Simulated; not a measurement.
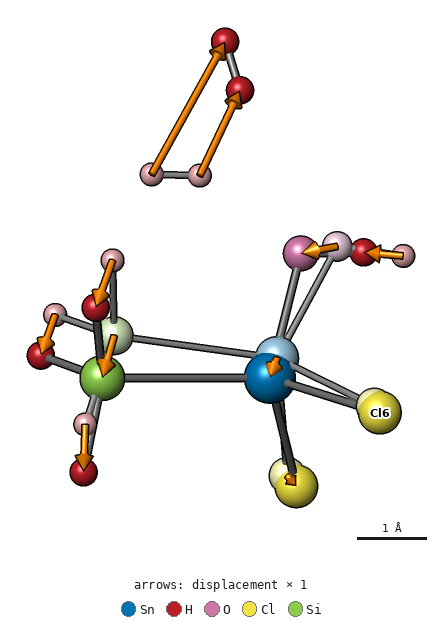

A relaxation of SnSiH6OCl2. The starting structure is drawn faded, the final one solid; orange arrows show the displacements, at their true length. The two geometries are superimposed by the best rigid fit.

A ball-and-stick model, seen from a free direction.

The run was meant to prepare an end point of a later path (reaction) calculation, from a guessed geometry; whether the relaxed structure still is that end point isn't judged here.

These are results of RKS revPBE/def2-SVP, not measurements. Set-up: no spin polarisation; force threshold 0.03 eV/Å; at most 50 steps.

Question: What happened in the run?

Answer: An H atom moves most after the best rigid fit: 2.42 Å. Largest moves by element: H 2.42 Å, Si 0.70 Å, O 0.59 Å, Sn 0.35 Å, Cl 0.22 Å. Among the contacts that change: Si–Sn 2.524 → 2.603 Å, H–H 0.721 → 0.767 Å. Among the angles between lasting bonds that change: O–Sn–Si 115.1° → 109.7°, Cl–Sn–Si 111.2° → 113.4°. The energy falls by 22.7 kJ/mol in 27 geometry steps. The largest force component goes from 1.5 to 0.0062 eV/Å.

Limits of the set-up: the start holds two separate molecules, 2.3 Å apart at their closest, whose relative position is a soft coordinate and is computed without a dispersion correction.

The revPBE/def2-SVP relaxation behind this (11 atoms in its input) took 50 s (wall time) on 4 threads of Arm Neoverse V1, with a peak memory of 0.19 GiB. The command was `dft run input.yaml --threads 4 --pin off --max-ram 5120MiB --backend cpu --events-out ev --progress --plain --runs-dir out`. The host was shared with other jobs. The program was a development build.
